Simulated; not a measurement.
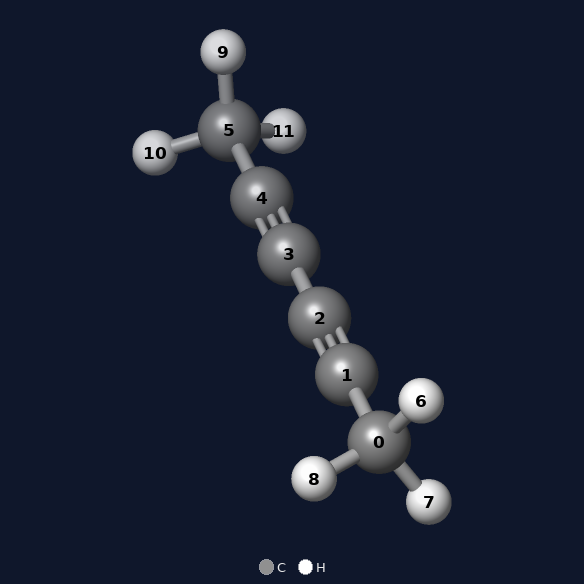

The picture shows the input geometry. Atoms are numbered from 0, in the order of the input.

Input file:

```yaml
crystal:
  periodic: [false, false, false]
  atoms:
    - {symbol: C, position_ang: [-0.771029, -1.792637, 2.705159]}
    - {symbol: C, position_ang: [-0.436697, -1.014708, 1.533158]}
    - {symbol: C, position_ang: [-0.157368, -0.364987, 0.553759]}
    - {symbol: C, position_ang: [0.157673, 0.367341, -0.552110]}
    - {symbol: C, position_ang: [0.436883, 1.016061, -1.532206]}
    - {symbol: C, position_ang: [0.770960, 1.792118, -2.705521]}
    - {symbol: H, position_ang: [0.072203, -2.415877, 3.014876]}
    - {symbol: H, position_ang: [-1.621559, -2.450882, 2.508421]}
    - {symbol: H, position_ang: [-1.035262, -1.143030, 3.543955]}
    - {symbol: H, position_ang: [1.851387, 1.941443, -2.781480]}
    - {symbol: H, position_ang: [0.296767, 2.776693, -2.671714]}
    - {symbol: H, position_ang: [0.436041, 1.288436, -3.616305]}
basis:
  gaussian: {orbitals: "6-31G*"}
hamiltonian: {xc: {name: BLYP}, dispersion: d3bjatm}
md: {timestep: 0.5 fs, n_steps: 20, ensemble: nvt_langevin, temperature: 700, initial_velocities: maxwell_boltzmann, friction: 0.01, seed: 740}
```

Command:

```sh
dft run in.yaml --threads 4 --pin off --events-out ev --progress --plain --max-ram 10444MiB
```

Result (its end):

```
mean field -6313.26925121 eV, -232.0083656945 hartree, gradient 2.3e-5 eV, S^2 0.000000; 1 other end points of the search recorded, 0 dependent functions left out
the calculation of the forces begins
reference -6313.26957055 eV, -232.0083774300 hartree; 21, 21 occupied and 81, 81 virtual orbitals, 1242 factors
md step    20: t =    10.00 fs  T =   425.1 K  F+E_penalty+E_count = -6313.71197582 eV  E_kin = 0.659338 eV  (29 SCF iters)
Total energy: -6313.71229516 eV, -232.0246472592 hartree
Atom 0 at    -0.797267    -1.741120     2.696779 Å, force     1.956296    -1.474035     0.631270 eV/Å
Atom 1 at    -0.336880    -1.012081     1.527837 Å, force    -1.717964    -1.189076     3.039957 eV/Å
Atom 2 at    -0.212727    -0.359937     0.529027 Å, force     0.514701     0.327967    -0.648034 eV/Å
Atom 3 at     0.203117     0.295844    -0.534162 Å, force     0.478319     1.960364    -2.628642 eV/Å
Atom 4 at     0.471574     1.010858    -1.504850 Å, force     0.216102    -1.011303     0.285071 eV/Å
Atom 5 at     0.705212     1.800253    -2.704149 Å, force     1.709457    -1.270601    -0.453648 eV/Å
Atom 6 at     0.021549    -2.512401     2.840367 Å, force    -0.513380     0.211798     0.309332 eV/Å
Atom 7 at    -1.680532    -2.363435     2.552759 Å, force    -0.607745     0.134507    -0.262719 eV/Å
Atom 8 at    -0.852474    -1.241128     3.692109 Å, force    -0.105794     0.371033    -0.624699 eV/Å
Atom 9 at     1.818622     2.059407    -2.893999 Å, force    -1.432579    -0.273436     0.279623 eV/Å
Atom 10 at     0.140122     2.664010    -2.520336 Å, force    -0.755719     2.133945    -0.227089 eV/Å
Atom 11 at     0.289386     1.313609    -3.619932 Å, force     0.258307     0.078835     0.299579 eV/Å
Dipole moment:    -0.037382     0.013051    -0.021939 e Å
```

The run converged.

Timing: the calculation behind this (12 atoms in its input) took 27 s (wall time) on 4 threads of Intel Xeon Platinum 8259CL. The host was shared, so the time is rough. The program was a development build.
